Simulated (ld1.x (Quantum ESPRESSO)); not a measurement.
# Run report: Pm, pseudopotential generation

Promethium (Pm, Z = 61), core [Kr] 4d10, reference valence 4f5 5s2 5p6 5d0 6s0 6p0 (an ion of charge +2), valence charge 15. Level asked for: ultrasoft potential, LDA (PZ), fully relativistic, made with ld1.x (Quantum ESPRESSO) 7.5.

Outcome:

| quantity | value |
| --- | --- |
| outcome | ended with an error |
| hardware | 1 CPU thread, shared host |
| wall time | 1.3 s |

What went wrong:

The generator stopped with the message “chargeps: negative rho”. In words: the spherical valence density built from the smooth waves and the augmentation charge turned negative at some radius.

The input:
```
 &input
   title='Pm', zed=61., rel=2, dft='PZ', iswitch=3,
   config='[Xe] 4f5 5d0 6s0 6p0', rel_dist='average',
   nld=7, rlderiv=3.00, eminld=-6.0, emaxld=5.0, deld=0.02
 /
 &inputp
   pseudotype=3, tm=.true., lloc=-1, rcloc=1.35,
   nlcc=.false.,
   which_augfun='PSQ', rmatch_augfun_nc=.true.,
   file_pseudopw='Pm.UPF', file_wfcaegen='ae.wfc', file_wfcncgen='nc.wfc', file_beta='beta', file_chi='chi', file_wfcusgen='us.wfc'
 /
8
5S  1  0   2.00   0.00  1.95  2.20  0.0
6S  2  0   0.00   0.00  1.95  2.20  0.0
5P  2  1   6.00   0.00  2.30  2.75  0.0
6P  3  1   0.00   0.00  2.30  2.75  0.0
5D  3  2   0.00   0.00  0.90  0.90  0.0
5D  3  2   0.00   3.55  0.90  0.90  0.0
4F  4  3   5.00   0.00  0.85  1.05  0.0
4F  4  3   0.00  -0.80  0.85  1.05  0.0
 &test
   configts(1)='4f5 5s2 5p6 5d0 6s0 6p0'
 /
```

Launched with:
```bash
ld1.x < Pm.in > Pm.out
```

The program's output:
```
     Program LD1 v.7.5
     --------------------------- All-electron run ----------------------------

     Pm
     dirac relativistic calculation

     atomic number is 61.00
     dft =PZ   lsd =0 sic =0 latt =0  beta=0.20 tr2=1.0E-14
     Exchange-correlation= PZ
                           (   1   1   0   0   0   0   0)
     mesh =1259 r(mesh) = 100.89962 a.u. xmin = -7.00 dx = 0.01250
     1 Ry =  13.60569312 eV, c = 137.03599908

     n l j   nl                  e(Ry)          e(Ha)          e(eV)
     Spin orbit split results
     1 0 0.5 1S 1( 2.00)     -3303.7796     -1651.8898    -44950.2111
     2 0 0.5 2S 1( 2.00)      -537.7955      -268.8977     -7317.0803
     2 1 0.5 2P 1( 2.00)      -509.5261      -254.7631     -6932.4560
     2 1 1.5 2P 1( 4.00)      -468.3985      -234.1993     -6372.8864
     3 0 0.5 3S 1( 2.00)      -117.9850       -58.9925     -1605.2676
     3 1 0.5 3P 1( 2.00)      -105.8431       -52.9216     -1440.0689
     3 1 1.5 3P 1( 4.00)       -97.5769       -48.7885     -1327.6019
     4 0 0.5 4S 1( 2.00)       -24.1947       -12.0974      -329.1858
     4 1 0.5 4P 1( 2.00)       -19.5773        -9.7886      -266.3621
     4 1 1.5 4P 1( 4.00)       -17.7622        -8.8811      -241.6671
     3 2 1.5 3D 1( 4.00)       -76.4040       -38.2020     -1039.5299
     3 2 2.5 3D 1( 6.00)       -74.6107       -37.3054     -1015.1304
     5 0 0.5 5S 1( 2.00)        -4.0569        -2.0285       -55.1970
     5 1 0.5 5P 1( 2.00)        -2.8142        -1.4071       -38.2896
     5 1 1.5 5P 1( 4.00)        -2.5674        -1.2837       -34.9313
     4 2 1.5 4D 1( 4.00)       -10.1569        -5.0785      -138.1919
     4 2 2.5 4D 1( 6.00)        -9.8346        -4.9173      -133.8059
     4 3 2.5 4F 1( 2.14)        -1.1564        -0.5782       -15.7333
     4 3 3.5 4F 1( 2.86)        -1.1213        -0.5607       -15.2562
     5 2 1.5 5D 1( 0.00)        -1.0227        -0.5114       -13.9150
     5 2 2.5 5D 1( 0.00)        -1.0027        -0.5013       -13.6421
     6 0 0.5 6S 1( 0.00)        -0.9996        -0.4998       -13.6009
     6 1 0.5 6P 1( 0.00)        -0.7307        -0.3654        -9.9422
     6 1 1.5 6P 1( 0.00)        -0.6941        -0.3471        -9.4438
     Averaged results
     1 0     1S 1( 2.00)     -3303.7796     -1651.8898    -44950.2111
     2 0     2S 1( 2.00)      -537.7955      -268.8977     -7317.0803
     2 1     2P 1( 6.00)      -482.1077      -241.0539     -6559.4096
     3 0     3S 1( 2.00)      -117.9850       -58.9925     -1605.2676
     3 1     3P 1( 6.00)      -100.3323       -50.1662     -1365.0909
     4 0     4S 1( 2.00)       -24.1947       -12.0974      -329.1858
     4 1     4P 1( 6.00)       -18.3672        -9.1836      -249.8988
     3 2     3D 1(10.00)       -75.3280       -37.6640     -1024.8902
     5 0     5S 1( 2.00)        -4.0569        -2.0285       -55.1970
     5 1     5P 1( 6.00)        -2.6497        -1.3248       -36.0508
     4 2     4D 1(10.00)        -9.9635        -4.9817      -135.5603
     4 3     4F 1( 5.00)        -1.1363        -0.5682       -15.4607
     5 2     5D 1( 0.00)        -1.0107        -0.5054       -13.7513
     6 0     6S 1( 0.00)        -0.9996        -0.4998       -13.6009
     6 1     6P 1( 0.00)        -0.7063        -0.3532        -9.6100

     final scf error:  2.5E-15 reached in  28 iterations

     Etot =  -20038.869939 Ry,  -10019.434970 Ha, -272642.714926 eV

     Ekin =   21665.532000 Ry,   10832.766000 Ha,  294774.579744 eV
     Encl =  -48989.098464 Ry,  -24494.549232 Ha, -666530.640067 eV
     Eh   =    7729.203917 Ry,    3864.601958 Ha,  105161.176579 eV
     Exc  =    -444.507393 Ry,    -222.253697 Ha,   -6047.831182 eV

     normalization and overlap integrals

     s(1S/1S) =  1.000000  <r> =   0.0232  <r2> =    0.0007  r(max) =   0.0148
     s(2S/2S) =  1.000000  <r> =   0.0985  <r2> =    0.0115  r(max) =   0.0843
     s(2P/2P) =  1.000000  <r> =   0.0825  <r2> =    0.0084  r(max) =   0.0640
     s(2P/2P) =  1.000000  <r> =   0.0890  <r2> =    0.0096  r(max) =   0.0690
     s(3S/3S) =  1.000000  <r> =   0.2605  <r2> =    0.0776  r(max) =   0.2379
     s(3P/3P) =  1.000000  <r> =   0.2500  <r2> =    0.0727  r(max) =   0.2263
     s(3P/3P) =  1.000000  <r> =   0.2626  <r2> =    0.0800  r(max) =   0.2379
     s(4S/4S) =  1.000000  <r> =   0.5932  <r2> =    0.3975  r(max) =   0.5497
     s(4P/4P) =  1.000000  <r> =   0.6083  <r2> =    0.4214  r(max) =   0.5566
     s(4P/4P) =  1.000000  <r> =   0.6373  <r2> =    0.4622  r(max) =   0.5852
     s(3D/3D) =  1.000000  <r> =   0.2340  <r2> =    0.0645  r(max) =   0.1900
     s(3D/3D) =  1.000000  <r> =   0.2379  <r2> =    0.0666  r(max) =   0.1924
     s(5S/5S) =  1.000000  <r> =   1.4375  <r2> =    2.3252  r(max) =   1.2861
     s(5P/5P) =  1.000000  <r> =   1.6179  <r2> =    2.9686  r(max) =   1.4037
     s(5P/5P) =  1.000000  <r> =   1.7086  <r2> =    3.3100  r(max) =   1.4943
     s(4D/4D) =  1.000000  <r> =   0.6830  <r2> =    0.5419  r(max) =   0.6000
     s(4D/4D) =  1.000000  <r> =   0.6933  <r2> =    0.5584  r(max) =   0.6075
     s(4F/4F) =  1.000000  <r> =   1.0241  <r2> =    1.4164  r(max) =   0.6307
     s(4F/4F) =  1.000000  <r> =   1.0402  <r2> =    1.4661  r(max) =   0.6387
     s(5D/5D) =  1.000000  <r> =   2.5238  <r2> =    7.3910  r(max) =   2.0424
     s(5D/5D) =  1.000000  <r> =   2.5664  <r2> =    7.6384  r(max) =   2.0941
     s(6S/6S) =  1.000000  <r> =   3.5613  <r2> =   14.1723  r(max) =   3.2434
     s(6P/6P) =  1.000000  <r> =   4.2273  <r2> =   20.0477  r(max) =   3.8157
     s(6P/6P) =  1.000000  <r> =   4.4150  <r2> =   21.8641  r(max) =   4.0113

     ------------------------ End of All-electron run ------------------------

     --------------------- Generating US pseudopotential ---------------------

      Generating local potential from pseudized AE potential:
      Matching radius rcloc =   1.3500

      Local pseudo, rcloc= 1.335 Estimated cut-off energy=    13.60 Ry

     Fully relativistic calculation: |psi|^2

     Wfc 5S LC norm =  0.99976683 SC norm =  0.00023310 missing  0.00000007

     Wfc 6S LC norm =  0.99995625 SC norm =  0.00004115 missing  0.00000260

     Wfc 5P LC norm =  0.99981638 SC norm =  0.00018352 missing  0.00000010

     Wfc 5P LC norm =  0.99983473 SC norm =  0.00016482 missing  0.00000045

     Wfc 6P LC norm =  0.99996740 SC norm =  0.00003211 missing  0.00000049

     Wfc 6P LC norm =  0.99996952 SC norm =  0.00002669 missing  0.00000379

     Wfc 5D LC norm =  0.99992633 SC norm =  0.00007361 missing  0.00000006

     Wfc 5D LC norm =  0.99992884 SC norm =  0.00006721 missing  0.00000395

     Wfc 4F LC norm =  0.99959091 SC norm =  0.00040909 missing  0.00000000

     Wfc 4F LC norm =  0.99959907 SC norm =  0.00040062 missing  0.00000031
      Wfc-us  5S rcutus= 2.201  Estimated cut-off energy=    11.24 Ry
      Wfc-us  6S rcutus= 2.201  Estimated cut-off energy=    22.57 Ry
      Wfc-us  5P rcutus= 2.757  Estimated cut-off energy=    11.43 Ry
      Wfc-us  5P rcutus= 2.757  Estimated cut-off energy=    11.31 Ry
      Wfc-us  6P rcutus= 2.757  Estimated cut-off energy=    21.57 Ry
      Wfc-us  6P rcutus= 2.757  Estimated cut-off energy=    21.24 Ry

      Wfc   5D  rcut= 0.895  Using Troullier-Martins method

      Wfc   5D  rcut= 0.895  Using Troullier-Martins method

      Wfc   5D  rcut= 0.895  Using Troullier-Martins method

      Wfc   5D  rcut= 0.895  Using Troullier-Martins method
      Wfc-us  4F rcutus= 1.040  Estimated cut-off energy=   144.19 Ry
      Wfc-us  4F rcutus= 1.040  Estimated cut-off energy=   144.10 Ry
      Wfc-us  4F rcutus= 1.040  Estimated cut-off energy=   145.81 Ry
      Wfc-us  4F rcutus= 1.040  Estimated cut-off energy=   145.53 Ry

     Q pseudized with Bessel functions
     Expected ecutrho=     834.2890 due to l1=  2   l2=  3

 %%%%%%%%%%%%%%%%%%%%%%%%%%%%%%%%%%%%%%%%%%%%%%%%%%%%%%%%%%%%%%%%%%%%%%%%%%%%%%
     Error in routine chargeps (1):
     negative rho
 %%%%%%%%%%%%%%%%%%%%%%%%%%%%%%%%%%%%%%%%%%%%%%%%%%%%%%%%%%%%%%%%%%%%%%%%%%%%%%

     stopping ...
```

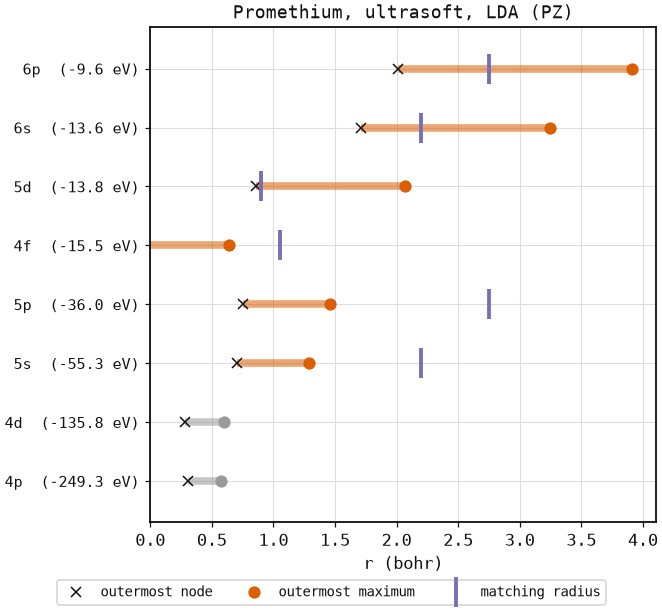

*Outer shells of the all-electron reference atom: each bar runs from the outermost node (or the nucleus) to the outermost maximum of u(r); the tick is the radius chosen for the pseudo-wave. Shells without a tick have no pseudo-wave of their own. Levels, nodes and maxima are from ld1.x, scalar-relativistic.*

- Radii against the shells: 5s: 2.20 bohr, outside the maximum; 5p: 2.75 bohr, outside the maximum; 4f: 1.05 bohr, outside the maximum; 5d: 0.90 bohr, between node and maximum; 6s: 2.20 bohr, between node and maximum; 6p: 2.75 bohr, between node and maximum.
